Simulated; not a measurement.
# Work function of two layers of 1T-CrO₂

Two layers of 1T-CrO₂ between vacuum on both sides (r²SCAN-D4, 24 × 24 k-points in the plane). The curve is the electrostatic potential energy of an electron, averaged over planes parallel to the surface; zero is the Fermi level.

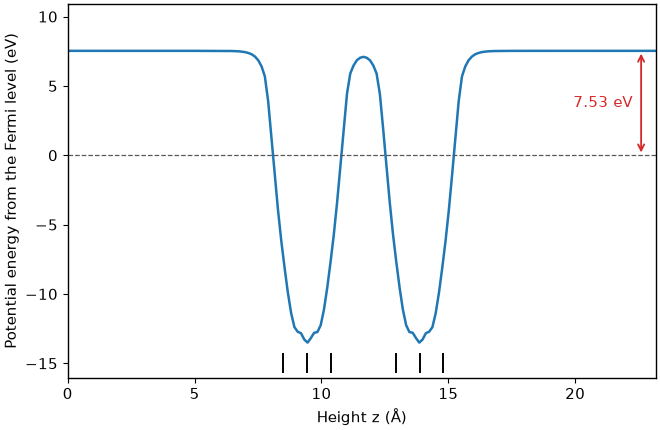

Away from the layers the potential is flat, and its height above the Fermi level is the work function: 7.53 eV on both faces. The ticks at the foot mark the six atomic layers, 6.3 Å from the first to the last. Near the atoms the curve depends on how their cores are smoothed; only its flat parts count here. The sheet is a model: the run doesn't tell whether it can be made.

Unless a measurement is named, the values are calculated.

Cost of the run (SCF and DOS, r2SCAN-D4, spin-polarised, CrO2, 6 atoms, k-mesh 24×24×1, cutoff 500 eV): 1.7 min of wall time on 4 threads of Arm Neoverse V2, shared host.
